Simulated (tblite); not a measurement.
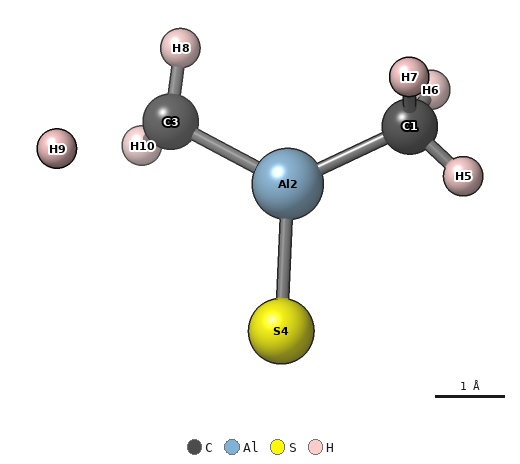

**Figure 1.** The structure as given in the input (ball-and-stick view, seen at a tilt; atoms are numbered from 1 in the order of the input). Sticks mark near contacts.

**Run report: C$_{2}$H$_{6}$AlS, energy and gradient calculation**

- system: C$_{2}$H$_{6}$AlS, multiplicity 2
- method: GFN2-xTB, U-SCC (tblite 0.8.0)

A bond length was changed on purpose from its optimised value.

### Log
```
Total energy: -30139.83620283 kJ/mol
  MO   occupation   energy/eV
   8     1.0000     -11.8887
   9     1.0000     -10.9978
  10     1.0000     -10.9473
  11     1.0000     -10.7696
  12     1.0000     -10.6741
  13     0.0000      -9.1743
  14     0.0000      -6.0755
  15     0.0000      -4.7043
  16     0.0000      -2.3798
Dipole moment: 4.0741 D, components 0.0489 3.2879 2.4053
atom     charge      dE/dx        dE/dy        dE/dz   (Eh/bohr)
C 1     -0.2076    0.0005326    0.0009702   -0.0014115
Al2      0.2911   -0.0149069    0.0028008   -0.0030555
C 3     -0.1491    0.0075762   -0.0040162    0.0089684
S 4     -0.2338    0.0026875    0.0029589    0.0022930
H 5      0.0859    0.0002600   -0.0000192    0.0004528
H 6      0.0607    0.0004398   -0.0013043    0.0000476
H 7      0.0591    0.0001504    0.0003127   -0.0003005
H 8      0.0590   -0.0083649    0.0039144    0.0000157
H 9     -0.0384    0.0205435   -0.0114780   -0.0072661
H 10     0.0733   -0.0089181    0.0058606    0.0002561
gradient norm 0.035014 Eh/bohr
```

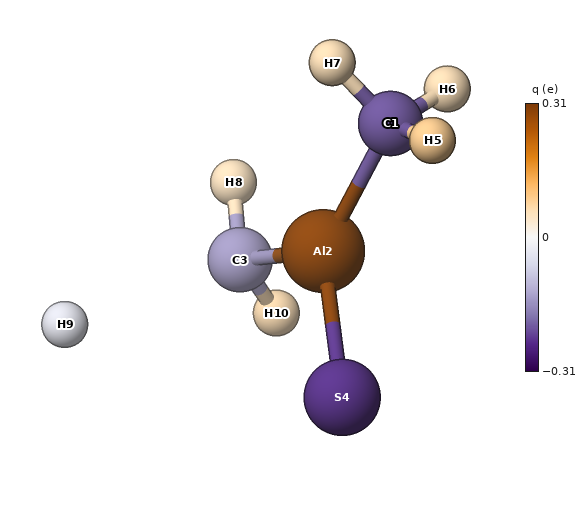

**Figure 2.** Mulliken charges, as the colour of each atom (ball-and-stick view, seen at a tilt; atoms are numbered from 1 in the order of the input). By element: C −0.21 to −0.15, Al +0.29, S −0.23 and H −0.04 to +0.09 e.

This output came from the following input.

### Input (script.py)
```python
"""GFN2-xTB energy and gradient"""
import json
import numpy as np
from tblite.interface import Calculator
from tblite.interface import symbols_to_numbers

symbols = list(map(str, np.loadtxt("molecule.xyz", skiprows=2, usecols=0, dtype=str, ndmin=1)))
numbers = np.array(symbols_to_numbers(symbols))
positions = np.loadtxt("molecule.xyz", skiprows=2, usecols=(1, 2, 3), ndmin=2) / 0.5291772

tb = Calculator("GFN2-xTB", numbers, positions, charge=0, uhf=1)
tb.set("verbosity", 0)
tb.set("accuracy", 0.1)
tb.add("spin-polarization", 1.0)
result = tb.singlepoint()

print(f"Total energy: {result.get('energy') * 2625.4996:.8f} kJ/mol")
eps = np.atleast_2d(result.get("orbital-energies")) * 27.211386
occ = np.atleast_2d(result.get("orbital-occupations"))
filled = occ.sum(axis=0) if eps.shape[0] == 1 else occ[0]
homo = np.nonzero(filled > 0.5)[0].max()
print("  MO   occupation   energy/eV")
for i in range(max(0, homo - 4), min(eps.shape[1], homo + 5)):
    print(f"{i + 1:4d} {filled[i]:10.4f} {eps[0, i]:12.4f}")
mu = result.get("dipole") * 2.541746
print(f"Dipole moment: {np.linalg.norm(mu):.4f} D, components " + " ".join(f"{c:.4f}" for c in mu))
q = result.get("charges")
g = result.get("gradient")
print("atom     charge      dE/dx        dE/dy        dE/dz   (Eh/bohr)")
for i, s in enumerate(symbols):
    print(f"{s:<2}{i + 1:<3} {q[i]:9.4f} {g[i, 0]:12.7f} {g[i, 1]:12.7f} {g[i, 2]:12.7f}")
print(f"gradient norm {np.linalg.norm(g):.6f} Eh/bohr")
out = {k: np.asarray(result.get(k)).tolist() for k in ("energy", "gradient", "charges", "dipole", "orbital-energies", "orbital-occupations")}
out.update(symbols=symbols, positions=(positions * 0.529177210903).tolist())
json.dump(out, open("results.json", "w"))
```

### File molecule.xyz
```
10

C     -1.850810     2.053995    -0.402679
Al    -1.275420     0.192985     0.035161
C     -0.132810    -0.390485     1.563911
S     -1.969940    -1.380635    -1.300979
H     -2.486210     2.099095    -1.293199
H     -2.412540     2.497495     0.424751
H     -0.987700     2.702155    -0.581469
H      0.183480     0.466455     2.164661
H      1.851550    -1.535640     0.819130
H     -0.660930    -1.083795     2.226881
```

Launch command:
```bash
python script.py
```

### Results in brief

| quantity | value |
| --- | --- |
| outcome | converged |
| total energy | −11.479658 hartree |
| basis functions | 32 |
| largest force | 1.266 eV/Å |
| dipole moment | 4.07 D |
| hardware | 1 thread of Intel Xeon @ 2.50GHz (Skylake/Cascade Lake), 189 GiB of memory available, shared host |
| peak memory | 0.067 GiB |

Run time: the tblite run behind this (10 atoms in its input) took 0.44 s of wall time on one thread of Intel Xeon at 2.5 GHz (Skylake/Cascade Lake). The machine was shared, so the time is rough.
